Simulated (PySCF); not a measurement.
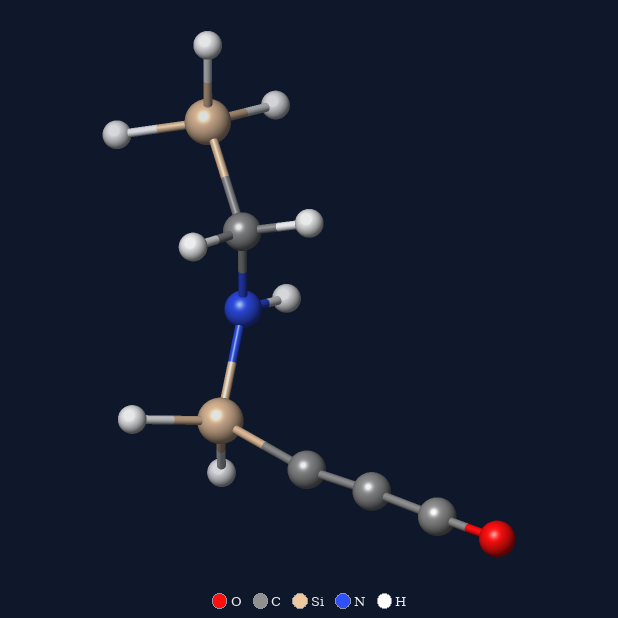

Charge 0, doublet. The computed structure is the end point of a GFN2-xTB optimisation. No frequency run is at hand to confirm it as a minimum. Properties computed with UKS B3LYP, pcH-1 on C H N O Si, non-relativistic (PySCF 2.14.0).

> Give the isotropic g value at this level.

1.98164.

> What is the ⟨S²⟩ of the determinant?

0.760.

The run warned: orbitally degenerate or nearly so: second-order g, spin-orbit hyperfine and D do not apply.

The geometry is semi-empirical. Around Si such bond lengths and angles can be off by a tenth of an ångström or more and by several degrees, and values that hang on the shape move with them.

Timing: the PySCF run behind this (16 atoms in its input) took 2.3 min of wall time on one thread of Arm Neoverse V1, with a peak memory of 1 GiB. The host was shared, so the time is rough.
